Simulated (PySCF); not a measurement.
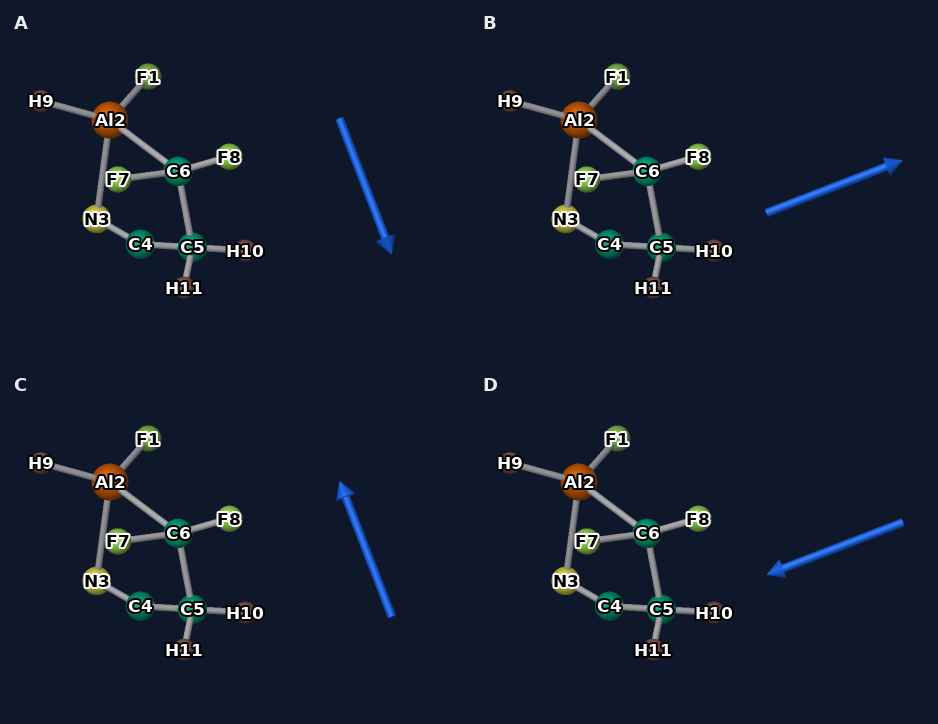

The same molecule four times, each with an arrow. The geometry was computed by an optimisation with GFN2-xTB. No frequency run is at hand to confirm it as a minimum. Properties computed with B3LYP/pcJ-1, gas phase (PySCF 2.14.0).

**Which arrow points along the dipole moment, from the negative to the positive end?**

A. The dipole moment is 4.36 D; it points from the side of F1, H9 to the side of H11 (the outermost atoms at the two ends).

The geometry is semi-empirical. Around Al such bond lengths and angles can be off by a tenth of an ångström or more and by several degrees, and values that hang on the shape move with them.

Timing: the B3LYP/pcJ-1 indirect spin-spin coupling run behind this took 1.8 min of wall time on one thread of Arm Neoverse N1. Shared host.
